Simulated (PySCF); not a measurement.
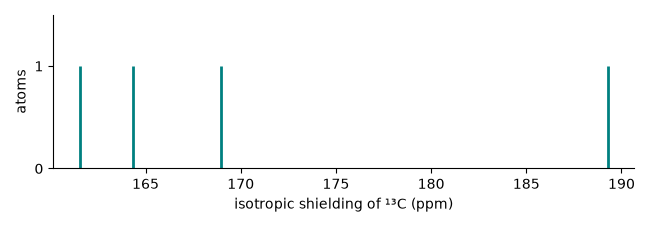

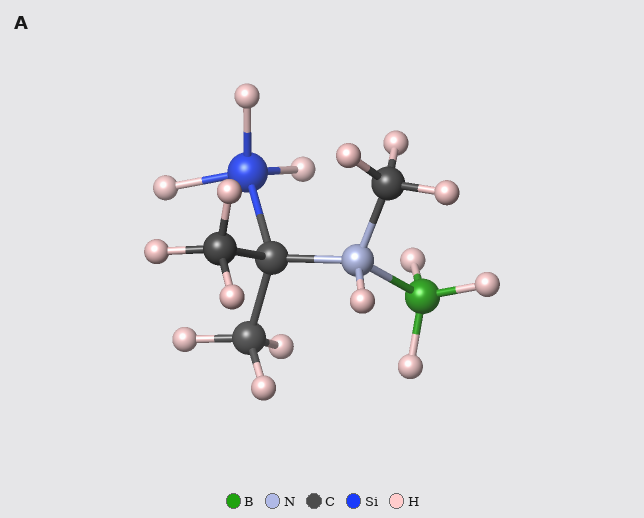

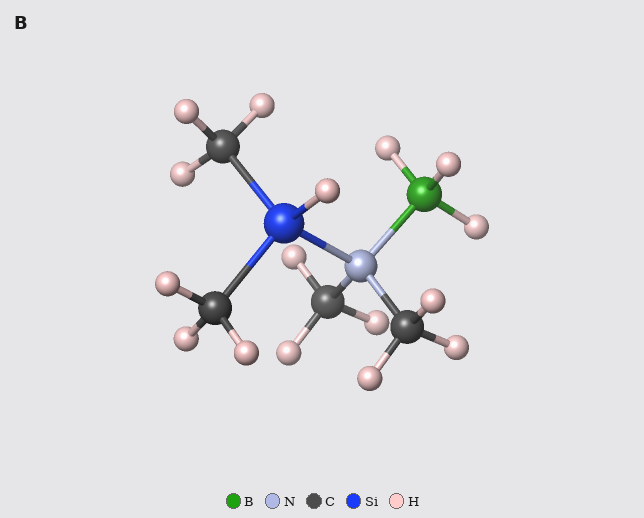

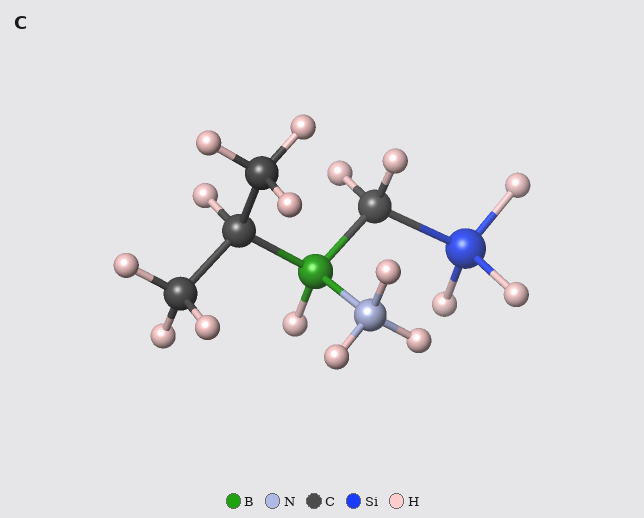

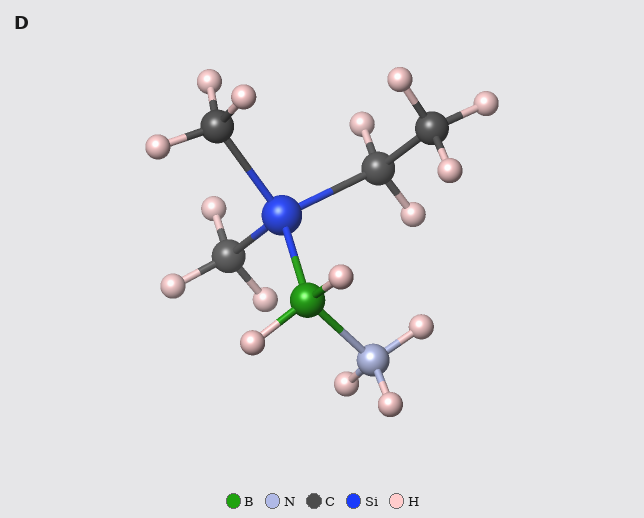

The sticks are computed shieldings of one of the molecules, for one fixed geometry (GFN2-xTB) with near-equal lines merged to their mean. Low shielding means a high chemical shift. Method: GIAO PBE0/pcSseg-1 NMR shielding, non-relativistic, gas phase (PySCF 2.14.0).

Which molecule gives this pattern?

C, `CC(C)[B@H-]([NH3+])C[SiH3]`. Its 4 C atoms give lines at 161.5, 164.3, 168.9, 189.3 ppm.

The geometry is semi-empirical. Around B, Si such bond lengths and angles can be off by a tenth of an ångström or more and by several degrees, and values that hang on the shape move with them.

Run times: 4 timed runs behind this (PBE0/pcSseg-1 NMR shielding; inputs of 23 atoms) took 74 to 89 s of wall time each, on one thread of Arm Neoverse N1. The hosts were shared with other jobs, which can slow a run.
